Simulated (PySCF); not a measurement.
# SiBrCl$_{3}$: excited-state calculation

- system: SiBrCl$_{3}$
- method: TDDFT PBE0/def2-SVPD, vertical, IEF-PCM acetonitrile (non-equilibrium linear response), core orbitals frozen in the response (PySCF 2.14.0)

The geometry comes from this level: PBE0-D3(BJ)/def2-SVP. It belongs to a series of runs on one base structure; here: solvent acetonitrile.

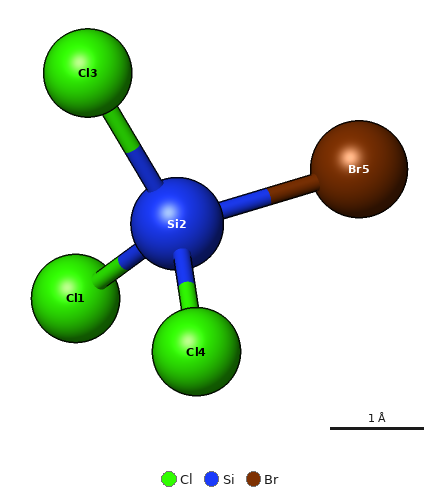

**Figure 1.** The input geometry (ball-and-stick view, seen at a tilt; atoms are numbered from 1 in the order of the input). Bond lengths as drawn: Br–Si 2.19 Å and Cl–Si 2.04 Å.

## Key numbers

| quantity | value |
| --- | --- |
| outcome | converged |
| total energy | −4242.768577 hartree |
| HOMO | −9.09 eV |
| LUMO | −1.25 eV |
| dipole moment | 0.38 D |
| mean polarisability | 115.98 a.u. |
| lowest excitation | 6.45 eV |
| hardware | 1 CPU thread, shared host |
| wall time | 9.3 s |
| peak memory | 0.84 GiB |

Spin–orbit coupling is left out, which matters for the heavy atoms.

## Input file
```
{"job": {"kind": "uv", "xc": "PBE0", "basis": "def2-SVPD", "solvent": "acetonitrile", "nstates": 6, "ntriplets": 0}, "charge": 0, "multiplicity": 1}
Cl    -1.065388    -1.481028    -1.429460
Si    -0.419617    -0.122244    -0.057350
Cl    -0.385717     1.730177    -0.904450
Cl    -1.707322    -0.108470     1.521584
Br     1.594486    -0.667032     0.614441
```

The first line tells a small driver script what to run in PySCF; the rest is the geometry in Å.

## Output
```
coarse grid: 32696 points
cycle   1  E = -4242.7203665871  dE = -4.629e-01  |g| = 4.052e-01  |ddm| = 3.288e+00
cycle   2  E = -4242.6862480375  dE =  3.412e-02  |g| = 5.324e-01  |ddm| = 1.480e+00
cycle   3  E = -4242.7682198099  dE = -8.197e-02  |g| = 4.321e-02  |ddm| = 8.396e-01
cycle   4  E = -4242.7685883193  dE = -3.685e-04  |g| = 9.076e-03  |ddm| = 5.511e-02
cycle   5  E = -4242.7686039466  dE = -1.563e-05  |g| = 2.638e-03  |ddm| = 1.704e-02
cycle   6  E = -4242.7686057273  dE = -1.781e-06  |g| = 5.424e-04  |ddm| = 5.210e-03
final grid: 60240 points
cycle   7  E = -4242.7685772527  dE = -3.655e-08  |g| = 5.393e-04  |ddm| = 1.872e-03
cycle   8  E = -4242.7685772545  dE = -1.804e-09  |g| = 5.307e-04  |ddm| = 1.444e-03
cycle   9  E = -4242.7685773008  dE = -4.638e-08  |g| = 5.166e-05  |ddm| = 7.176e-04
cycle  10  E = -4242.7685773015  dE = -6.830e-10  |g| = 9.208e-06  |ddm| = 8.436e-05
```

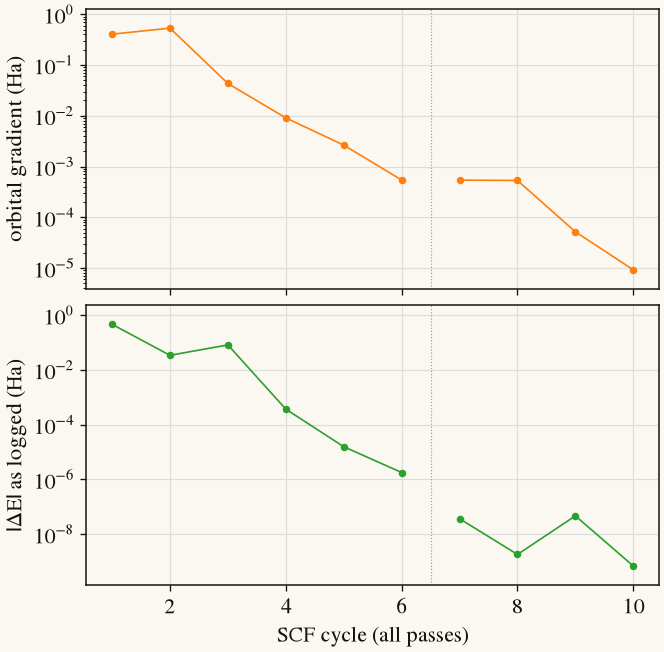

**Figure 2.** Convergence of the self-consistent field: orbital gradient and size of the energy change against the SCF cycle. The dotted line marks the change from a coarse to the final integration grid. The first 6 cycles use a coarse grid, the final grid takes over at cycle 7, and the field converges after 10 cycles in all.

```
converged SCF energy = -4242.7685773015

Static polarisability (au): isotropic 115.983, principal 112.818 112.918 122.214

Singlet excitations
state   eV       nm        f      main configurations
  1   6.4467    192.3   0.00774   H->L 0.98
  2   6.4537    192.1   0.00773   H-1->L 0.98
  3   6.9840    177.5   0.00001   H-2->L 0.98
  4   7.5574    164.1   0.03431   H-4->L 0.87
  5   7.5630    163.9   0.03500   H-5->L 0.87
  6   7.6708    161.6   0.09345   H-3->L 0.89
```

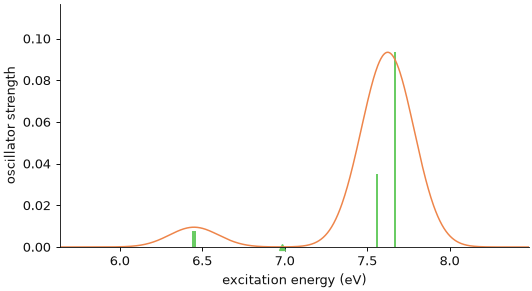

**Figure 3.** Computed excitations as sticks (degenerate states added up, dark ones marked on the axis), with a Gaussian envelope of 0.35 eV full width at half maximum, scaled to the tallest. Of the 6 states the lowest lies at 6.45 eV (f = 0.008); the strongest line is at 7.67 eV, or 162 nm (f = 0.093).

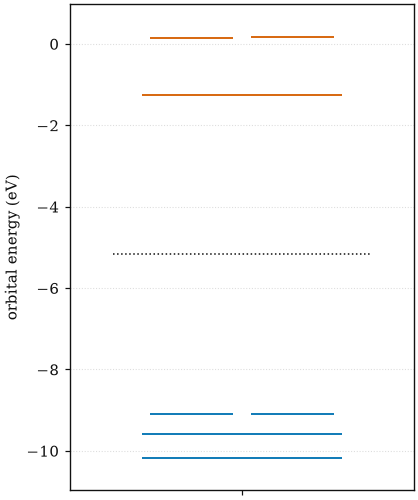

**Figure 4.** Orbital energies near the frontier; the dotted line parts filled from empty levels, and levels within 0.02 eV of each other stand side by side. Highest filled −9.09 eV, lowest empty −1.25 eV, 7.84 eV apart.
